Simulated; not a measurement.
**Random fluorite-type alloy of CaF2 and CdF2 (96 atoms): cost and accuracy of settings**

One fixed geometry of random fluorite-type alloy of CaF2 and CdF2 (96 atoms) is solved on a ladder of settings. A setting counts as converged where the r.m.s. difference of forces stays under 1 % of the r.m.s. force.

Main program and level: unnamed code; Kohn-Sham DFT, PBE, PAW (set soft_2), plane waves.

## Step 1: The structure

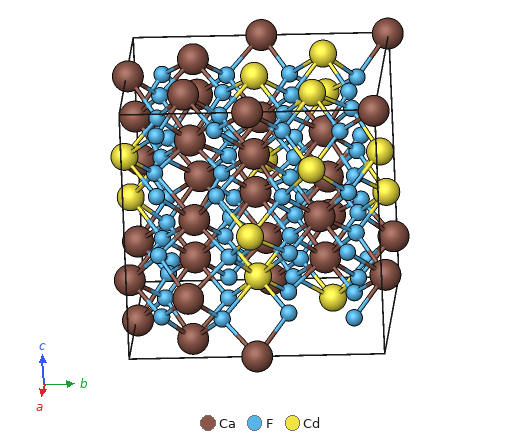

Start, viewed slightly off an axis; calcium brown, fluorine blue, cadmium yellow. Some periodic images of atoms are drawn too.

The cell holds 96 atoms: 24 Ca, 64 F and 8 Cd. Its edges and angles: a = 10.889 Å, b = 10.889 Å, c = 10.889 Å, α = 90.0°, β = 90.0°, γ = 90.0°. It derives from CaF2 (fluorite-type) and CdF2, repeated 2×2×2. Fluorite-type CaF2, 2 x 2 x 2 conventional cells, 8 of 32 Ca sites given to Cd at random (x = 0.250), lattice by Vegard's rule (a = 5.445 Å); every coordinate displaced by a Gaussian of 0.09 Å.

Limits known from the start: The host structure and its lattice constant were typed by rule, without a check against the phase diagram. Only the Γ point is sampled in the main run, in a cell whose shortest periodic width is 11 Å.

## Step 2: Plane-wave single point

The first run fixes the reference, at a cutoff of 420 eV.

File input.yaml:

```yaml
crystal:
  lattice:
    - [10.8894, 0.0, 0.0]
    - [0.0, 10.8894, 0.0]
    - [0.0, 0.0, 10.8894]
  atoms:
    - { symbol: Ca, position: [0.99783, 0.99578, 0.99434] }
    - { symbol: F, position: [0.12148, 0.12205, 0.12148] }
    - { symbol: F, position: [0.3689, 0.37627, 0.37205] }
    - { symbol: Ca, position: [0.99106, 0.24034, 0.23878] }
    - { symbol: F, position: [0.14019, 0.37774, 0.38028] }
    - { symbol: F, position: [0.36474, 0.1243, 0.14669] }
    - { symbol: Ca, position: [0.25046, 0.0027, 0.24395] }
    - { symbol: F, position: [0.3904, 0.12811, 0.36248] }
    - { symbol: F, position: [0.12032, 0.38619, 0.12991] }
    - { symbol: Ca, position: [0.25599, 0.24726, 0.98742] }
    - { symbol: F, position: [0.36768, 0.3603, 0.12771] }
    - { symbol: F, position: [0.11483, 0.1149, 0.37952] }
    - { symbol: Ca, position: [0.00577, 0.01055, 0.50083] }
    - { symbol: F, position: [0.13185, 0.1279, 0.62748] }
    - { symbol: F, position: [0.36185, 0.36521, 0.88159] }
    - { symbol: Ca, position: [0.00688, 0.24082, 0.76359] }
    - { symbol: F, position: [0.11575, 0.3665, 0.87479] }
    - { symbol: F, position: [0.37137, 0.11476, 0.62486] }
    - { symbol: Ca, position: [0.2495, 0.01203, 0.75575] }
    - { symbol: F, position: [0.37975, 0.11987, 0.87972] }
    - { symbol: F, position: [0.13228, 0.37534, 0.62427] }
    - { symbol: Ca, position: [0.24368, 0.25465, 0.50403] }
    - { symbol: F, position: [0.36791, 0.37833, 0.62572] }
    - { symbol: F, position: [0.12785, 0.11572, 0.88741] }
    - { symbol: Ca, position: [0.99983, 0.50107, 0.99978] }
    - { symbol: F, position: [0.13426, 0.62655, 0.12432] }
    - { symbol: F, position: [0.36601, 0.87568, 0.38024] }
    - { symbol: Ca, position: [0.00971, 0.74151, 0.26109] }
    - { symbol: F, position: [0.12277, 0.87318, 0.3577] }
    - { symbol: F, position: [0.36548, 0.61167, 0.12314] }
    - { symbol: Ca, position: [0.24469, 0.50501, 0.24594] }
    - { symbol: F, position: [0.36753, 0.62878, 0.3772] }
    - { symbol: F, position: [0.12423, 0.88931, 0.11378] }
    - { symbol: Cd, position: [0.25769, 0.75697, 0.99985] }
    - { symbol: F, position: [0.36845, 0.86657, 0.11472] }
    - { symbol: F, position: [0.11488, 0.6479, 0.36896] }
    - { symbol: Cd, position: [0.00283, 0.49254, 0.49127] }
    - { symbol: F, position: [0.13207, 0.62357, 0.61965] }
    - { symbol: F, position: [0.37563, 0.85955, 0.88016] }
    - { symbol: Cd, position: [0.99788, 0.74323, 0.75955] }
    - { symbol: F, position: [0.1308, 0.87737, 0.86094] }
    - { symbol: F, position: [0.3858, 0.63718, 0.61782] }
    - { symbol: Ca, position: [0.24977, 0.50075, 0.74197] }
    - { symbol: F, position: [0.37553, 0.6361, 0.87019] }
    - { symbol: F, position: [0.1379, 0.88337, 0.62396] }
    - { symbol: Ca, position: [0.25376, 0.75572, 0.49462] }
    - { symbol: F, position: [0.37229, 0.88185, 0.63621] }
    - { symbol: F, position: [0.1147, 0.61306, 0.87494] }
    - { symbol: Ca, position: [0.49671, 0.00658, 0.99869] }
    - { symbol: F, position: [0.62037, 0.12589, 0.12758] }
    - { symbol: F, position: [0.87142, 0.39783, 0.3687] }
    - { symbol: Ca, position: [0.49964, 0.2406, 0.25279] }
    - { symbol: F, position: [0.62089, 0.36885, 0.37544] }
    - { symbol: F, position: [0.87636, 0.12553, 0.13095] }
    - { symbol: Ca, position: [0.74389, 0.99808, 0.24213] }
    - { symbol: F, position: [0.86027, 0.12215, 0.37715] }
    - { symbol: F, position: [0.63178, 0.37305, 0.12572] }
    - { symbol: Ca, position: [0.74971, 0.23656, 0.99846] }
    - { symbol: F, position: [0.87485, 0.3618, 0.11667] }
    - { symbol: F, position: [0.61239, 0.12314, 0.36814] }
    - { symbol: Cd, position: [0.49618, 0.99812, 0.50349] }
    - { symbol: F, position: [0.61601, 0.10343, 0.63736] }
    - { symbol: F, position: [0.8781, 0.36119, 0.89011] }
    - { symbol: Ca, position: [0.50772, 0.23957, 0.73418] }
    - { symbol: F, position: [0.63758, 0.36722, 0.87617] }
    - { symbol: F, position: [0.87735, 0.12511, 0.62402] }
    - { symbol: Cd, position: [0.74702, 0.99731, 0.74834] }
    - { symbol: F, position: [0.87416, 0.132, 0.8711] }
    - { symbol: F, position: [0.61046, 0.36495, 0.63055] }
    - { symbol: Ca, position: [0.74847, 0.26022, 0.4845] }
    - { symbol: F, position: [0.88713, 0.3593, 0.62495] }
    - { symbol: F, position: [0.62557, 0.12225, 0.86558] }
    - { symbol: Cd, position: [0.50323, 0.50059, 0.99206] }
    - { symbol: F, position: [0.62596, 0.60878, 0.14382] }
    - { symbol: F, position: [0.86591, 0.86139, 0.37674] }
    - { symbol: Ca, position: [0.50157, 0.74964, 0.24239] }
    - { symbol: F, position: [0.6416, 0.8836, 0.38455] }
    - { symbol: F, position: [0.86693, 0.62233, 0.13264] }
    [... 12 atom lines left out ...]
    - { symbol: Ca, position: [0.75943, 0.50498, 0.75304] }
    - { symbol: F, position: [0.86934, 0.62683, 0.88032] }
    - { symbol: F, position: [0.62566, 0.88557, 0.6125] }
    - { symbol: Ca, position: [0.75455, 0.75079, 0.49064] }
    - { symbol: F, position: [0.87038, 0.87526, 0.62239] }
    - { symbol: F, position: [0.6296, 0.61926, 0.87473] }
kpoints:
  mp_grid: { grid: [1, 1, 1] }
hamiltonian:
  xc: pbe
scf:
  occupations: { method: fixed }
output:
  forces: true
  stress: true
  populations: intrinsic
  dos:
    method: { smearing: { sigma: 0.08 } }
    de: 0.1
    projected: { site_lists: { Ca: [Ca], Cd: [Cd], F: [F] } }
  eigenvalues: true
  write_density: true
  write_potential: true
  volumetric_format: npy
```

Run with:

```sh
$ dft run input.yaml --threads 4 --pin off --max-ram 8192MiB --backend cpu --events-out ev --progress --plain --runs-dir out
```

Numbers of over 12 decimals in the logs are rounded to 6 here.

The program printed:

```text
Engine: dft, aarch64-unknown-linux-gnu
Pseudopotentials: kind: paw
Pseudopotential: Ca, paw, valence charge 10, recommended cutoff 420 eV (normal), Ca.paw
Pseudopotential: F, paw, valence charge 7, recommended cutoff 420 eV (normal), F.paw
Pseudopotential: Cd, paw, valence charge 20, recommended cutoff 420 eV (normal), Cd.paw
Functional definition: PBE
  parameter kappa = 0.804
  parameter beta = 0.066725
  exchange = pbe_x(kappa = kappa, mu = beta*pi^2/3)
  correlation = pbe_c(beta = beta)
Crystal: 96 atoms, lattice volume = 1291.255 Å³
Basis set: ecut = 420 eV, 25341 PW (Γ), exchange–correlation on 150×150×150 points (8 copies of the dense FFT grid, shifted against one another)
Bands: 520, of which v1, the nominal top of the filled ones, is band 424 counted from 1 (423 counted from 0)
Symmetry: 1 space group operations
Space group: P1 (ITA 1), of the structure as read, at distance tolerance 1.1e-4 Å
k-points: 1
Non-local potential: Ca, projectors of the file, l = 0: 3, l = 1: 2, l = 2: 2
Non-local potential: F, projectors of the file, l = 0: 2, l = 1: 2, l = 2: 1
Non-local potential: Cd, projectors of the file, l = 0: 3, l = 1: 2, l = 2: 2, l = 3: 1
PAW form: soft (Blöchl's): semilocal exchange-correlation on the pseudo side does not see the compensation charge
PAW one-centre angular grid: Ca, 110 points (default); XC on 64 Gauss nodes
PAW one-centre angular grid: F, 110 points (default); XC on 64 Gauss nodes
PAW one-centre angular grid: Cd, 590 points (default); XC on 64 Gauss nodes
Initial density: superposition of atomic densities (neutral atoms: chi_scale 0, normalization atom), corrected by the library's trained network
Initial wavefunctions: pseudopotential atomic-orbital guess
Functional: x = pbe(κ = 0.804, μ = 0.219515), c = pbe(β = 0.066725)
SCF iter   1: F=—  HF=-161524.522920 eV  |F-HF|=—  |Δ(HF+E_count)|=         —  Δρ=1.18e-3  dr2=1.59e-2  ethr=1.77e-3  ⟨swp⟩=5.0  Hψ=1654  notcnv=0  defer=94
preconditioner: auto → Resta (q_TF=auto, 2.544 Å⁻¹)  ε∞=3.7  [insulator: Δε(μ)=4.227 eV  Ē_g=17.208 eV  n_scr=364 (ndim 8)  ℏωp=28.0 eV  f_vac=0.125  ε∞_Penn≈3.7]
SCF iter   2: F=—  HF=-161524.530417 eV  |F-HF|=—  |Δ(HF+E_count)|=   7.50e-3  Δρ=5.87e-4  dr2=4.32e-3  ethr=1.88e-6  ⟨swp⟩=3.0  Hψ=992  notcnv=0  defer=94
SCF iter   3: F=—  HF=-161524.532223 eV  |F-HF|=—  |Δ(HF+E_count)|=   1.81e-3  Δρ=2.52e-4  dr2=1.39e-3  ethr=5.09e-7  ⟨swp⟩=2.0  Hψ=796  notcnv=0  defer=94
SCF iter   4: F=—  HF=-161524.532378 eV  |F-HF|=—  |Δ(HF+E_count)|=   1.55e-4  Δρ=7.36e-5  dr2=7.88e-5  ethr=1.63e-7  ⟨swp⟩=2.0  Hψ=659  notcnv=0  defer=94
SCF iter   5: F=—  HF=-161524.528469 eV  |F-HF|=—  |Δ(HF+E_count)|=   3.91e-3  Δρ=4.62e-5  dr2=1.82e-5  ethr=9.29e-9  ⟨swp⟩=2.0  Hψ=799  notcnv=0  defer=91
SCF iter   6: F=—  HF=-161524.528473 eV  |F-HF|=—  |Δ(HF+E_count)|=   4.41e-6  Δρ=1.95e-5  dr2=3.32e-6  ethr=2.15e-9  ⟨swp⟩=2.0  Hψ=799  notcnv=0  defer=91
SCF iter   7: F=—  HF=-161524.528474 eV  |F-HF|=—  |Δ(HF+E_count)|=   1.22e-6  Δρ=4.57e-6  dr2=2.60e-7  ethr=3.92e-10  ⟨swp⟩=2.0  Hψ=782  notcnv=0  defer=91
SCF iter   8: F=-161524.528475 eV  HF=-161524.528475 eV  |F-HF|=5.18e-9  |Δ(HF+E_count)|=   4.39e-7  Δρ=2.78e-6  dr2=6.85e-8  ethr=1.18e-11  ⟨swp⟩=20.0  Hψ=4588  notcnv=0
SCF 1 converged in 8 iterations: F = -161524.528475 eV  dr2 = 6.85e-8
  greatest PAW one-centre occupation: 1.001 electrons in one spin orbital (limit 2), on the Cd atom at site 78 (counted from 0), in its partial waves of l = 1
SCF converged after 8 iterations
Free energy (F): -161524.528475 eV
Harris-Foulkes:  -161524.528475 eV  (|F-HF|=5.18e-9)
Internal energy: -161524.528475 eV  (E = F + TS)
E sigma→0 (E₀):  -161524.528475 eV
Fermi energy:    4.739305 eV
--- Per-component energies (eV) ---
  E_band       = -8514.528960
  E_kinetic    = 24037.349826
  E_local      = -82772.901947  (includes V_loc(G=0)·N_el)
  E_nonlocal   = 6523.193453
  E_hartree    = 33172.376155
  E_xc         = -9865.573705
  E_vxc        = -12493.516543  (∫ρ·V_xc dr)
  E_paw        = -66137.919524  (= ΣΔE_a)
  E_vpaw       = -10153.528510  (= ΣTr[D̂ρ^β])
  E_aug_tail   = 0.132294  (compensation charges beyond the density's cutoff)
  E_ewald      = -66481.185026
  E_smearing   = -0.000000  (= −TS)
  E_closure    = -0.000000  (closes the sum)
  Σ components = -161524.528475   (vs F -161524.528475, Δ=0.00e0)
--- Forces (eV/Å), atoms counted from 1 ---
  atom   1  Ca     0.11346459    -0.16084420     0.42350659
  atom   2  F     -0.05595930     0.57362035     0.22397255
  atom   3  F      0.53279848    -0.02481793     0.51968040
  atom   4  Ca     0.87245295     0.84402801     0.46778051
  atom   5  F     -1.10608906     0.03846925    -0.19935122
  atom   6  F      0.69017471    -0.10982266    -2.09770543
  atom   7  Ca    -0.82600436    -0.54871865     0.71879692
  atom   8  F     -1.59970461    -0.81544564     1.79257143
  atom   9  F     -0.19300933    -0.54735952    -0.15145841
  atom  10  Ca    -1.00348729    -0.01607999     2.07182516
  atom  11  F      0.36550322     0.45715776    -0.38210762
  atom  12  F      0.73443059     1.05824426    -0.63379335
  atom  13  Ca    -1.00473578    -1.51538768     0.48516245
  atom  14  F     -0.29725615     0.23433086     0.29974534
[...]
atom  95  F      0.42647401     0.02400959     0.70009981
  atom  96  F     -0.40654539     0.24921106     0.00413120
  max |Σ_I F_I| component: 1.44e-4 eV/Å
--- Stress (GPa, compression-positive) ---
        5.803494       0.351805      -0.219166
        0.351805       5.754221      -0.726738
       -0.219166      -0.726738       5.532162
  P = ⅓ Tr σ = 5.6966 GPa (56.966 kbar)
--- Band table (eV) ---
  k-point 0: bands = ["-94.7545", "-94.5297", "-94.3539", "-94.2429", [... 504 levels ...], "14.2133", "14.2263", "14.2575", "14.2673", "14.3145", "14.3261", "14.3470", "14.3747", "14.3837", "14.3876", "14.4180", "14.4381"]
--- intrinsic populations: 96 sites ---
  site symbol       q [e]
     0     Ca      8.2619
     1      F      7.8718
     2      F      7.8694
[...]
95      F      7.8020
  spilling = 0.000000 (of n_electrons = 848.000000)
```

Elapsed: 36 s, on 4 threads of Arm Neoverse V1, shared host; peak memory 2 GiB.

In the SCF lines HF is the Harris–Foulkes energy and dr2 the Hartree energy of the density residual, in eV; the loop may stop once dr2 is under the threshold and the program's other checks hold. Hψ counts applications of the Hamiltonian.

Read from the output:

```
free energy                                      : -161524.5285 eV
free energy per atom                             : -1682.5472 eV/atom
SCF cycles                                       : 8
pressure                                         : 5.697 GPa
r.m.s. force component                           : 0.7893 eV/Å
longest force                                    : 4.081 eV/Å
Fermi energy                                     : 4.739 eV
gap (highest filled to lowest empty level) : 4.24 eV
```

The r.m.s. force component of 0.79 eV/Å and the pressure of 5.7 GPa set the scale for the differences below.

## Step 3: Cutoff 600 eV

A higher cutoff tests whether the basis of the reference is converged. It goes from 420 to 600 eV.

input.yaml, the sections that differ from step 2:

```yaml
output:
  forces: true
  stress: true
  populations: true
  dos:
    method: { smearing: { sigma: 0.15 } }
    de: 0.1
    projected: { site_lists: { Ca: [Ca], Cd: [Cd], F: [F] } }
  eigenvalues: true
basis:
  ecutwfc: "600 eV"
# crystal, kpoints, hamiltonian, scf: as in step 2
```

The program printed:

```text
[...]
Crystal: 96 atoms, lattice volume = 1291.255 Å³
Basis set: ecut = 600 eV, 43147 PW (Γ), exchange–correlation on 180×180×180 points (8 copies of the dense FFT grid, shifted against one another)
Bands: 520, of which v1, the nominal top of the filled ones, is band 424 counted from 1 (423 counted from 0)
Symmetry: 1 space group operations
[...]
k-points: 1
[...]
SCF iter   1: F=—  HF=-161524.865681 eV  |F-HF|=—  |Δ(HF+E_count)|=         —  Δρ=1.46e-3  dr2=1.81e-2  ethr=1.77e-3  ⟨swp⟩=5.0  Hψ=1654  notcnv=0  defer=94
[...]
SCF iter   7: F=—  HF=-161524.873449 eV  |F-HF|=—  |Δ(HF+E_count)|=   5.11e-7  Δρ=4.41e-6  dr2=2.46e-7  ethr=4.48e-10  ⟨swp⟩=2.0  Hψ=785  notcnv=0  defer=93
SCF iter   8: F=-161524.873450 eV  HF=-161524.873450 eV  |F-HF|=4.51e-9  |Δ(HF+E_count)|=   4.60e-7  Δρ=3.07e-6  dr2=8.26e-8  ethr=1.18e-11  ⟨swp⟩=16.0  Hψ=3445  notcnv=0
SCF 1 converged in 8 iterations: F = -161524.873450 eV  dr2 = 8.26e-8
[...]
SCF converged after 8 iterations
Free energy (F): -161524.873450 eV
[...]
Internal energy: -161524.873450 eV  (E = F + TS)
E sigma→0 (E₀):  -161524.873450 eV
Fermi energy:    4.739629 eV
[...]
Σ components = -161524.873450   (vs F -161524.873450, Δ=0.00e0)
--- Forces (eV/Å), atoms counted from 1 ---
  atom   1  Ca     0.11335630    -0.16057585     0.42331362
  atom   2  F     -0.05597734     0.57339516     0.22397214
  atom   3  F      0.53346312    -0.02486675     0.51948435
  atom   4  Ca     0.87276196     0.84414754     0.46806512
[...]
atom  96  F     -0.40630853     0.24862573     0.00360421
  max |Σ_I F_I| component: 1.23e-4 eV/Å
--- Stress (GPa, compression-positive) ---
        5.797051       0.351991      -0.219637
        0.351991       5.749355      -0.727004
       -0.219637      -0.727004       5.526295
  P = ⅓ Tr σ = 5.6909 GPa (56.909 kbar)
--- Band table (eV) ---
[...]
--- Löwdin populations: 96 sites ---
  site symbol       q [e]
     0     Ca      8.2618
     1      F      7.7674
     2      F      7.7669
[...]
95      F      7.7237
  spilling = 0.007303 (of n_electrons = 848.000000)
```

Run time: 53 s. Hardware: 4 threads; peak memory 3.1 GiB; 3.3 min of CPU time.

Forces differ from the reference by 0.45 meV/Å r.m.s., 0.057 % of their size, well within a tolerance of 1 %; the energy by -3.6 meV/atom. It took 53 s and 8 cycles; the reference's time can't be set against it, since the two runs asked for unlike analyses.

## Step 4: Dispersion D3(BJ)+ATM

Semilocal functionals miss long-range dispersion, so a term for it is added. Such a term doesn't depend on the density, so the levels stay.

This step: Kohn-Sham DFT, PBE+D3(BJ) with three-body term, PAW (set soft_2), plane waves.

Changes to input.yaml since step 3:

```diff
@@ -11,2 +11,3 @@
   xc: pbe
+  dispersion: d3bjatm
 scf:
@@ -22,3 +23 @@
   eigenvalues: true
-basis:
-  ecutwfc: "600 eV"
```

The program printed:

```text
[...]
Crystal: 96 atoms, lattice volume = 1291.255 Å³
Basis set: ecut = 420 eV, 25341 PW (Γ), exchange–correlation on 150×150×150 points (8 copies of the dense FFT grid, shifted against one another)
Bands: 520, of which v1, the nominal top of the filled ones, is band 424 counted from 1 (423 counted from 0)
Symmetry: 1 space group operations
[...]
k-points: 1
[...]
SCF iter   1: F=—  HF=-161538.929673 eV  |F-HF|=—  |Δ(HF+E_count)|=         —  Δρ=1.18e-3  dr2=1.59e-2  ethr=1.77e-3  ⟨swp⟩=5.0  Hψ=1654  notcnv=0  defer=94
[...]
SCF iter   7: F=—  HF=-161538.935227 eV  |F-HF|=—  |Δ(HF+E_count)|=   1.22e-6  Δρ=4.57e-6  dr2=2.60e-7  ethr=3.92e-10  ⟨swp⟩=2.0  Hψ=782  notcnv=0  defer=91
SCF iter   8: F=-161538.935227 eV  HF=-161538.935227 eV  |F-HF|=5.09e-9  |Δ(HF+E_count)|=   4.39e-7  Δρ=2.78e-6  dr2=6.86e-8  ethr=1.18e-11  ⟨swp⟩=16.0  Hψ=3265  notcnv=0
SCF 1 converged in 8 iterations: F = -161538.935227 eV  dr2 = 6.86e-8
[...]
SCF converged after 8 iterations
Free energy (F): -161538.935227 eV
[...]
Internal energy: -161538.935227 eV  (E = F + TS)
E sigma→0 (E₀):  -161538.935227 eV
Fermi energy:    4.739305 eV
[...]
Σ components = -161538.935227   (vs F -161538.935227, Δ=0.00e0)
--- Forces (eV/Å), atoms counted from 1 ---
  atom   1  Ca     0.11245344    -0.16854743     0.41963703
  atom   2  F     -0.05558786     0.57405943     0.22259184
  atom   3  F      0.53349613    -0.02522517     0.51988201
  atom   4  Ca     0.87232475     0.84828884     0.46608175
[...]
atom  96  F     -0.40654755     0.25020399     0.00570808
  max |Σ_I F_I| component: 1.36e-4 eV/Å
--- Stress (GPa, compression-positive) ---
        4.095545       0.353089      -0.220126
        0.353089       4.046383      -0.726848
       -0.220126      -0.726848       3.823099
  P = ⅓ Tr σ = 3.9883 GPa (39.883 kbar)
--- Band table (eV) ---
[...]
--- Löwdin populations: 96 sites ---
  site symbol       q [e]
     0     Ca      8.2617
     1      F      7.7680
     2      F      7.7675
[...]
95      F      7.7243
  spilling = 0.007265 (of n_electrons = 848.000000)
```

It took 32 s on 4 threads; peak memory 2 GiB; 2.1 min of CPU time.

Forces differ from the reference by 1.8 meV/Å r.m.s., 0.23 % of their size; the pressure by -1.7 GPa.

(Continued in part 2 of 2.)

[Logs are printed without paths, hosts, clocks, repeated set-up lines and the standing remarks that a program may print on its own settings, such as how far it seeks lower states.]

[Hosts, paths, dates, database ids (printed as entryN), source tags and the programs' standing remarks are cut or masked in the printed files.]
